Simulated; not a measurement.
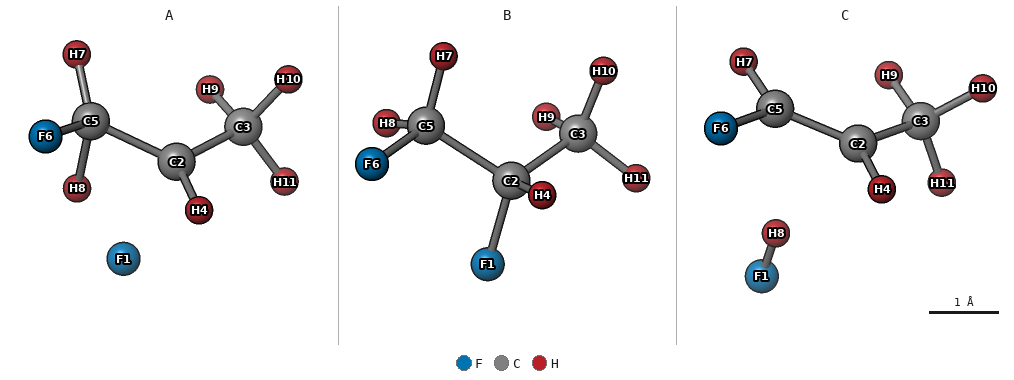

Three geometries of C₃H₆F₂: a saddle point and the two minima that it joins, in shuffled order. A ball-and-stick model, seen at a tilt. Sticks join atoms that are closer than about 1.2 times the sum of their covalent radii (a little more with hydrogen).

Stationary points at PBE0-D4/def2-TZVP, single-point energies with CCSD(T)/CBS, wB97X-V, RPA@PBE, B97M-V (def2-TZVPP where no basis is named). The energies are electronic, without zero-point or thermal terms, and both ends are the minima reached downhill from the saddle, with any fragments still in contact. CCSD(T)/CBS stands for a frozen-core estimate: MP2 correlation extrapolated from def2-TZVPP and def2-QZVPP, CCSD(T) minus MP2 from the smaller set.

Which frame is the transition state, what reaction does it lead through, and what barrier is to be expected?

Frame A is the saddle point. Counted by bonded pieces, B holds C₃H₆F₂ and C holds C₃H₅F + HF. From B over the saddle to C, a bond forms: F1–H8 (2.55 → 1.30 → 0.93 Å). Bonds break: F1–C2 (1.39 → 1.95 → 3.03 Å), C5–H8 (1.09 → 1.31 → 2.24 Å). The saddle has one imaginary mode, 1767i cm⁻¹. With CCSD(T)/CBS the barrier is 276.4 kJ/mol from B and 233.3 kJ/mol from C, and C lies 43.0 kJ/mol above B.

```
      level  barrier from B (kJ/mol)  barrier from C (kJ/mol)  C less B (kJ/mol)
CCSD(T)/CBS                    276.4                    233.3               43.0
    wB97X-V                    277.1                    214.4               62.7
    RPA@PBE                    276.5                    225.7               50.8
     B97M-V                    262.5                    210.7               51.8
```

Against CCSD(T)/CBS, RPA@PBE comes closest on the barrier from B (+0.2 kJ/mol) and B97M-V misses most (−13.9 kJ/mol).

Timing: 12 of the runs behind this (inputs of 11 atoms) took 2.9 to 82 s of wall time each (median 3.7 s), on 4 threads (processor not recorded). Among them: wB97X-V/def2-TZVPP (3 runs), 3.6 to 3.9 s each; B97M-V/def2-TZVPP (3 runs), 3.7 to 4.1 s each; PBE0-D4/def2-TZVP vibrational analysis (3 runs), 80 to 82 s each. This isn't a like-for-like benchmark. The program was a development build.
